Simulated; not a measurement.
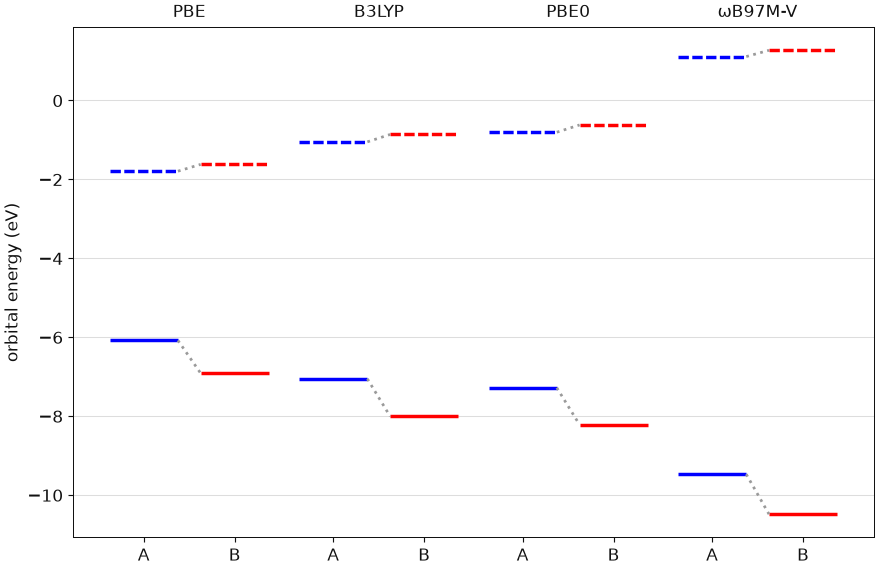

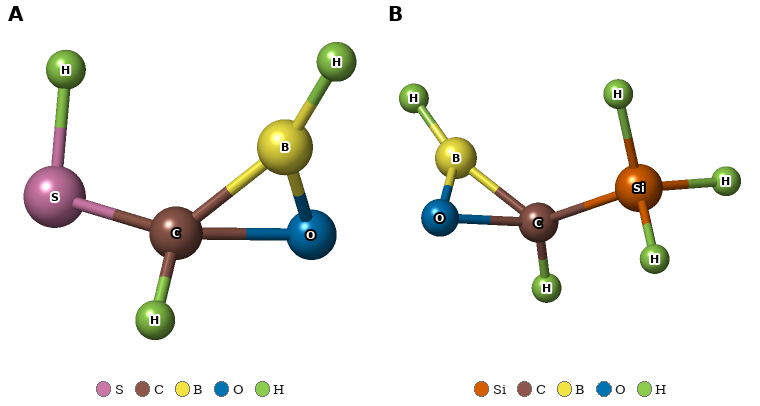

One change: A, CH₃BOS (SMILES S[C@@H]1BO1), becomes B, CH₅BOSi (SMILES [SiH3][C@@H]1BO1). SH on C is replaced by SiH₃. HOMO (solid) and LUMO (dashed) computed in def2-TZVPP at PBE0-D4/def2-TZVP geometries, both minima by their frequencies, gas phase. Empty levels above zero depend strongly on the basis.

Q: What does the change do to HOMO and LUMO?

A: PBE: the HOMO falls by 0.83 eV, the LUMO rises by 0.17 eV, and the separation goes from 4.29 to 5.29 eV. B3LYP: the HOMO falls by 0.95 eV, the LUMO rises by 0.19 eV, and the separation goes from 6.01 to 7.14 eV. PBE0: the HOMO falls by 0.94 eV, the LUMO rises by 0.18 eV, and the separation goes from 6.48 to 7.60 eV. ωB97M-V: the HOMO falls by 1.01 eV, the LUMO rises by 0.16 eV, and the separation goes from 10.58 to 11.76 eV.

Q: Do the functionals agree on the effect?

A: They agree on the direction for both levels; the HOMO shift lies between −1.01 and −0.83 eV and the LUMO shift between 0.16 and 0.19 eV, while the separations themselves differ by up to 6.5 eV between functionals.
